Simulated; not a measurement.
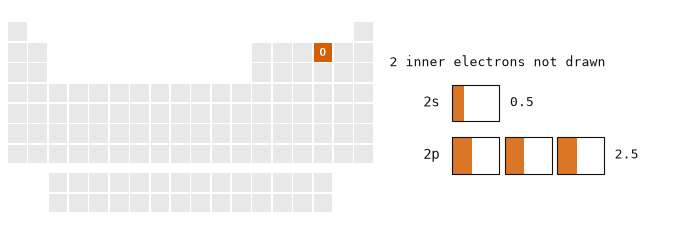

*Left, the place of oxygen in the periodic table; right, the outer shells as the input fills them: a box for each of the 2l + 1 orbitals, shaded by the share of the shell that is filled, with the electron count at the right.*

# O³⁺: atomic calculation

The oxygen ion O³⁺ in the configuration [He] 2s0.5 2p2.5 (2s: 0.5 up, 0 down, 2p: 2.5 up, 0 down). Computed at this level: non-relativistic Kohn-Sham, SCAN, spin-polarised, spherical densities, point nucleus (the in-house radial solver).

### Input
```
Z 8
configuration [He] 2s0.5 2p2.5
relativity non-relativistic
functional scan,scan
spin polarised
nucleus point
```

Energies in input and log are in hartree, lengths in bohr.

Hardware: 1 CPU thread, shared host.

### Log
```
1s      1   1.0000         -21.68664845
2s      1   0.5000          -3.06414372
2p      1   2.5000          -2.48668190
1s      2   1.0000         -21.54749900
2s      2   0.0000          -0.75729035
2p      2   0.0000          -0.58351381
Etot -70.63200368161411
Ekin 70.54127706935711
Encl -156.3423128593734
Eh 22.124739121634406
Exc -6.95570701323221
err 5.682078417800733e-07
it 16
```

### Orbitals

| orbital | occupation | energy (eV) | ⟨r⟩ (bohr) | outer maximum (bohr) |
| --- | --- | --- | --- | --- |
| 1s up | 1 | −590.124 | 0.1997 | 0.129 |
| 1s down | 1 | −586.337 | 0.1983 | 0.129 |
| 2s up | 0.5 | −83.380 | 0.9689 | 0.805 |
| 2p up | 2.5 | −67.666 | 0.9134 | 0.707 |

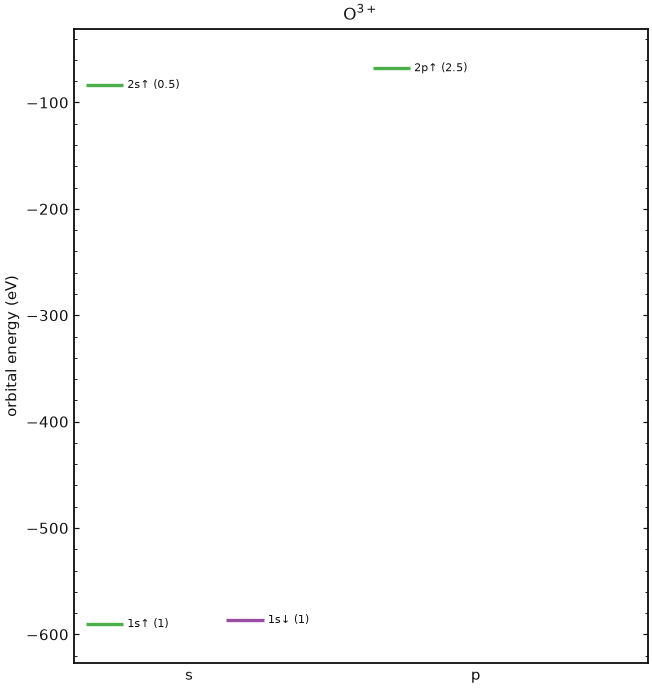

*The outer levels are drawn by angular momentum (occupations in brackets, up spins at the left of each column and down spins at the right).*

The highest occupied level is 2p up at −67.7 eV. From the top down the occupied levels run 2p up (−67.7 eV), 2s up (−83.4 eV), 1s down (−586.3 eV), 1s up (−590.1 eV). The largest exchange splitting (down less up) among the shells drawn in both spins is that of 1s, 3.79 eV.

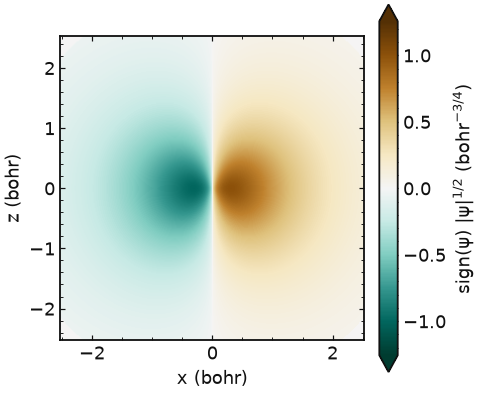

*The 2p(x) orbital of up spin. In the xz plane through the nucleus, the colour gives the signed square root of ψ. The radial function comes from the spherical calculation and is multiplied by a real spherical harmonic; the overall sign is chosen so that the largest lobe of P(r) is positive.*

It has the nodal plane yz and no radial node. The maximum of P² lies at 0.707 bohr, ⟨r⟩ = 0.913 bohr, 90 % of the charge lies within 1.49 bohr, and the eigenvalue is −67.7 eV, with 2.5 electrons in the shell for this spin.

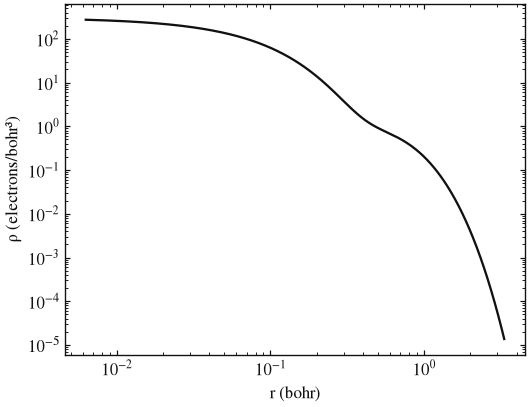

*The electron density ρ(r) on a logarithmic scale.*

The density falls from 270 electrons/bohr³ at the inner end (r = 0.0063 bohr) to 0.001 at r = 2.33 bohr, a common measure of the size of an atom or ion. At the nucleus d ln ρ/dr is −16 per bohr, near the cusp value −2Z = −16. The steps in the slope mark the shells; the radial density has its minima at 0.47 bohr.

### Summary

- outcome: converged
- total energy: −70.632004 hartree
- kinetic energy: 70.541277 hartree
- electron–nucleus energy: −156.342313 hartree
- Hartree energy: 22.124739 hartree
- exchange–correlation energy: −6.955707 hartree
- radius at density 0.001 e/bohr³: 2.33 bohr
- SCF iterations: 16

Timing: the run behind this took 0.08 s of wall time on one thread (processor not recorded).
